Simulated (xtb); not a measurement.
# Run report: C3H5I, geometry relaxation (part 1 of 3)

System: C3H5I, SMILES C=CCI.
Method: GFN2-xTB (xtb 6.7.1 later snapshot).

The geometry comes from this level: GFN2-xTB.

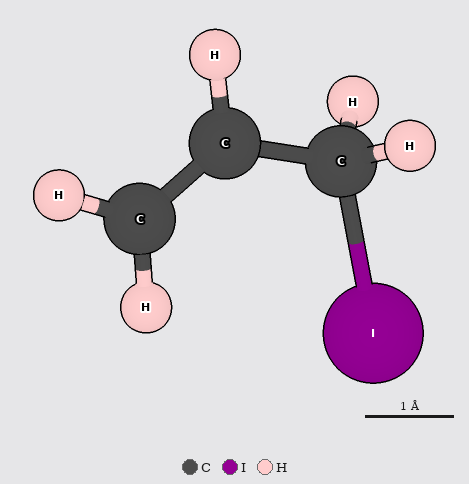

Figure 1. The structure as given in the input (ball-and-stick view, seen at a tilt). Bond lengths as drawn: C–C 1.32 to 1.49 Å, C–H 1.08 to 1.09 Å and C–I 2.16 Å.

## Input file (mol.xyz)
```
9

C     -0.14265     1.22662    -0.67142
C      0.54612     0.18656    -0.24874
C      0.06485    -0.97432     0.54733
I     -2.03248    -0.96447     1.06158
H      0.32087     2.01126    -1.24328
H     -1.19376     1.34328    -0.46703
H      1.60430     0.10507    -0.47409
H      0.23131    -1.90273     0.00170
H      0.60143    -1.03127     1.49396
```

## File .CHRG
```
0
```

## File .UHF
```
0
```

Launch command:
```bash
xtb mol.xyz --ohess vtight --gfn 2 > out.txt
```

## Output
```
* xtb version 6.7.1
   ID    Z sym.   atoms
    1    6 C      1-3
    2   53 I      4
    3    1 H      5-9

           -------------------------------------------------
          |                Calculation Setup                |
           -------------------------------------------------

          program call               : xtb mol.xyz --ohess vtight --gfn 2
          coordinate file            : mol.xyz
          omp threads                :                     1

           -------------------------------------------------
          |                 G F N 2 - x T B                 |
           -------------------------------------------------

      * Hamiltonian:
        H0-scaling (s, p, d)           1.850000    2.230000    2.230000
        zeta-weighting                 0.500000
      * Dispersion:
        s8                             2.700000
        a1                             0.520000
        a2                             5.000000
        s9                             5.000000
      * Repulsion:
        kExp                           1.500000    1.000000
        rExp                           1.000000
      * Coulomb:
        alpha                          2.000000
        third order                    shell-resolved
        anisotropic                    true
        a3                             3.000000
        a5                             4.000000
        cn-shift                       1.200000
        cn-exp                         4.000000
        max-rad                        5.000000

          ...................................................
          :                      SETUP                      :
          :.................................................:
          :  # basis functions                  27          :
          :  # atomic orbitals                  26          :
          :  # shells                           14          :
          :  # electrons                        24          :
          :  max. iterations                   250          :
          :  Hamiltonian                  GFN2-xTB          :
          :  restarted?                      false          :
          :  GBSA solvation                  false          :
          :  PC potential                    false          :
          :  electronic temp.          300.0000000     K    :
          :  accuracy                    1.0000000          :
          :  -> integral cutoff          0.2500000E+02      :
          :  -> integral neglect         0.1000000E-07      :
          :  -> SCF convergence          0.1000000E-05 Eh   :
          :  -> wf. convergence          0.1000000E-03 e    :
          :  Broyden damping             0.4000000          :
          :  net charge                          0          :
          :  unpaired electrons                  0          :
          ...................................................

 iter      E             dE          RMSdq      gap      omega  full diag
   1    -12.8911672 -0.128912E+02  0.847E+00    5.13       0.0  T
   2    -12.9029512 -0.117840E-01  0.546E+00    4.73       1.0  T
   3    -12.8689299  0.340213E-01  0.374E+00    4.99       1.0  T
   4    -12.9081591 -0.392292E-01  0.876E-01    4.71       1.0  T
   5    -12.9082082 -0.490781E-04  0.644E-01    4.70       1.0  T
   6    -12.9087051 -0.496876E-03  0.278E-01    4.69       1.0  T
   7    -12.9087272 -0.221903E-04  0.211E-01    4.67       1.0  T
   8    -12.9087612 -0.339740E-04  0.278E-02    4.68       1.2  T
   9    -12.9087615 -0.275423E-06  0.447E-03    4.67       7.5  T
  10    -12.9087615 -0.336329E-07  0.196E-03    4.68      17.0  T
  11    -12.9087615 -0.607779E-08  0.330E-04    4.68     100.9  T
  12    -12.9087615  0.300204E-11  0.118E-04    4.68     282.4  T

   *** convergence criteria satisfied after 12 iterations ***

         #    Occupation            Energy/Eh            Energy/eV
      -------------------------------------------------------------
         1        2.0000           -0.7348736             -19.9969
       ...           ...                  ...                  ...
         6        2.0000           -0.5273779             -14.3507
         7        2.0000           -0.5000223             -13.6063
         8        2.0000           -0.4738287             -12.8935
         9        2.0000           -0.4519630             -12.2985
        10        2.0000           -0.4271450             -11.6232
        11        2.0000           -0.4062066             -11.0534
        12        2.0000           -0.4040984             -10.9961 (HOMO)
        13                         -0.2322814              -6.3207 (LUMO)
        14                         -0.2218150              -6.0359
        15                          0.0155246               0.4224
        16                          0.0226141               0.6154
        17                          0.0326177               0.8876
       ...                                ...                  ...
        26                          0.6151033              16.7378
      -------------------------------------------------------------
                  HL-Gap            0.1718170 Eh            4.6754 eV
             Fermi-level           -0.3181899 Eh           -8.6584 eV

 SCC (total)                   0 d,  0 h,  0 min,  0.003 sec
 SCC setup                      ...        0 min,  0.000 sec (  1.397%)
 Dispersion                     ...        0 min,  0.000 sec (  0.850%)
 classical contributions        ...        0 min,  0.000 sec (  0.173%)
 integral evaluation            ...        0 min,  0.000 sec ( 13.550%)
 iterations                     ...        0 min,  0.002 sec ( 58.577%)
 molecular gradient             ...        0 min,  0.001 sec ( 23.306%)
 printout                       ...        0 min,  0.000 sec (  1.866%)

         :::::::::::::::::::::::::::::::::::::::::::::::::::::
         ::                     SUMMARY                     ::
         :::::::::::::::::::::::::::::::::::::::::::::::::::::
         :: total energy             -12.743030002546 Eh    ::
         :: gradient norm              0.000408494660 Eh/a0 ::
         :: HOMO-LUMO gap              4.675378187243 eV    ::
         ::.................................................::
         :: SCC energy               -12.908759154671 Eh    ::
         :: -> isotropic ES            0.003945645188 Eh    ::
         :: -> anisotropic ES          0.001138207049 Eh    ::
         :: -> anisotropic XC          0.006311273096 Eh    ::
         :: -> dispersion             -0.005362563999 Eh    ::
         :: repulsion energy           0.165729152125 Eh    ::
         :: add. restraining           0.000000000000 Eh    ::
         :: total charge               0.000000000000 e     ::
         :::::::::::::::::::::::::::::::::::::::::::::::::::::

      -----------------------------------------------------------
     |                   =====================                   |
     |                        A N C O P T                        |
     |                   =====================                   |
     |               Approximate Normal Coordinate               |
     |                Rational Function Optimizer                |
      -----------------------------------------------------------

          ...................................................
          :                      SETUP                      :
          :.................................................:
          :   optimization level         verytight          :
          :   max. optcycles                   200          :
          :   ANC micro-cycles                  20          :
          :   degrees of freedom                21          :
          :.................................................:
          :   RF solver                   davidson          :
          :   write xtbopt.log                true          :
          :   linear?                        false          :
          :   energy convergence         0.1000000E-06 Eh   :
          :   grad. convergence          0.2000000E-03 Eh/α :
          :   maximum RF displ.          1.0000000          :
          :   Hlow (freq-cutoff)         0.1000000E-01      :
          :   Hmax (freq-cutoff)         5.0000000          :
          :   S6 in model hess.         20.0000000          :
          ...................................................

generating ANC from exact Hessian ...
Using Lindh-Hessian (1995)
 Shifting diagonal of input Hessian by    9.9024997798707100E-003
 Lowest  eigenvalues of input Hessian
    0.000000    0.000000    0.000000    0.000000    0.000000    0.000000
    0.010000    0.013799    0.024585    0.026513    0.041789    0.044192
    0.061682    0.077574    0.091079    0.112252    0.167890    0.173030
 Highest eigenvalues
    0.703906    0.922371    1.054251    1.161232    1.501584    1.972871

........................................................................
.............................. CYCLE    1 ..............................
........................................................................

 iter      E             dE          RMSdq      gap      omega  full diag
   1    -12.9087615 -0.129088E+02  0.549E-05    4.68       0.0  T
   2    -12.9087615 -0.196998E-11  0.523E-05    4.68     637.3  T
   3    -12.9087615 -0.319567E-11  0.334E-05    4.68     999.1  T
     SCC iter.                  ...        0 min,  0.001 sec
     gradient                   ...        0 min,  0.001 sec
 * total energy  :   -12.7430300 Eh     change       -0.3885248E-10 Eh
   gradient norm :     0.0004083 Eh/α   predicted     0.0000000E+00 (-100.00%)
   displ. norm   :     0.0059771 α      lambda       -0.8818266E-06
   maximum displ.:     0.0030236 α      in ANC's #7, #5, #6, ...

........................................................................
.............................. CYCLE    2 ..............................
........................................................................

 iter      E             dE          RMSdq      gap      omega  full diag
   1    -12.9086581 -0.129087E+02  0.127E-02    4.68       0.0  T
   2    -12.9086581 -0.144367E-07  0.811E-03    4.68       4.1  T
   3    -12.9086581  0.285081E-07  0.345E-03    4.68       9.7  T
   4    -12.9086581 -0.401085E-07  0.208E-03    4.68      16.0  T
   5    -12.9086581  0.890209E-09  0.153E-03    4.68      21.7  T
   6    -12.9086581 -0.377908E-08  0.737E-04    4.68      45.2  T
   7    -12.9086581 -0.218767E-09  0.311E-04    4.68     107.3  T
     SCC iter.                  ...        0 min,  0.001 sec
     gradient                   ...        0 min,  0.001 sec
 * total energy  :   -12.7430299 Eh     change        0.1267745E-06 Eh
   gradient norm :     0.0003708 Eh/α   predicted    -0.4419019E-06 (-448.57%)
   displ. norm   :     0.0039670 α      lambda       -0.7708410E-06
   maximum displ.:     0.0024198 α      in ANC's #1, #6, #7, ...

........................................................................
.............................. CYCLE    3 ..............................
........................................................................

 iter      E             dE          RMSdq      gap      omega  full diag
   1    -12.9085989 -0.129086E+02  0.107E-02    4.68       0.0  T
   2    -12.9085989 -0.517473E-08  0.607E-03    4.68       5.5  T
   3    -12.9085989 -0.259288E-08  0.206E-03    4.68      16.2  T
   4    -12.9085989  0.267213E-08  0.166E-03    4.68      20.1  T
   5    -12.9085989 -0.649178E-08  0.575E-04    4.68      58.0  T
   6    -12.9085989 -0.506239E-09  0.303E-04    4.68     109.8  T
     SCC iter.                  ...        0 min,  0.001 sec
     gradient                   ...        0 min,  0.001 sec
 * total energy  :   -12.7430303 Eh     change       -0.4635079E-06 Eh
   gradient norm :     0.0001529 Eh/α   predicted    -0.3861458E-06 ( -16.69%)
   displ. norm   :     0.0052949 α      lambda       -0.2519846E-06
   maximum displ.:     0.0048807 α      in ANC's #1, #5, #7, ...

........................................................................
.............................. CYCLE    4 ..............................
........................................................................

 iter      E             dE          RMSdq      gap      omega  full diag
   1    -12.9086635 -0.129087E+02  0.875E-03    4.67       0.0  T
   2    -12.9086635 -0.467893E-08  0.468E-03    4.68       7.1  T
   3    -12.9086635  0.351686E-08  0.147E-03    4.67      22.7  T
   4    -12.9086635 -0.553167E-08  0.728E-04    4.68      45.8  T
   5    -12.9086635 -0.239648E-10  0.579E-04    4.68      57.6  T
     SCC iter.                  ...        0 min,  0.001 sec
     gradient                   ...        0 min,  0.001 sec
 * total energy  :   -12.7430302 Eh     change        0.1506209E-06 Eh
   gradient norm :     0.0001930 Eh/α   predicted    -0.1272572E-06 (-184.49%)
   displ. norm   :     0.0040885 α      lambda       -0.3715377E-06
   maximum displ.:     0.0037362 α      in ANC's #1, #2, #3, ...
```

Run time: the xtb run behind this (9 atoms in its input) took 0.14 s of wall time on one thread of Arm Neoverse V2. The host was shared with other jobs.
